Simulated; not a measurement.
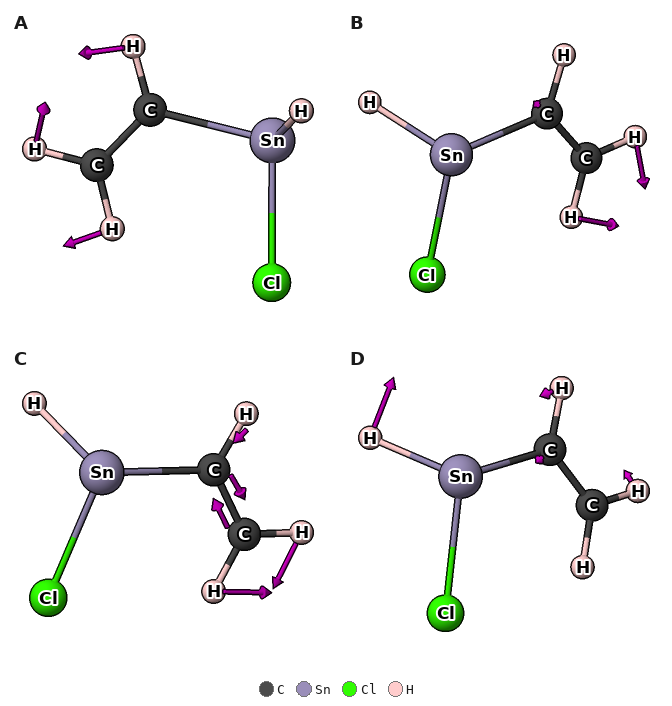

4 normal modes of one molecule or complex, as arrows. The species is neutral and a spin doublet. Harmonic vibrations computed with UKS PBE0-D4/def2-TZVP, core potentials on Sn at a stationary point of the same level.

> Match the panels to the wavenumbers 487 cm⁻¹, 987 cm⁻¹, 1425 cm⁻¹, 1642 cm⁻¹.

A: 987 cm⁻¹, C–C–H bending
B: 1425 cm⁻¹, angle bending
C: 1642 cm⁻¹
D: 487 cm⁻¹

Run time: the PBE0-D4/def2-TZVP vibrational analysis behind this (8 atoms in its input) took 96 s of wall time on 4 threads of Arm Neoverse V2. The host was shared with other jobs. The program was a development build.
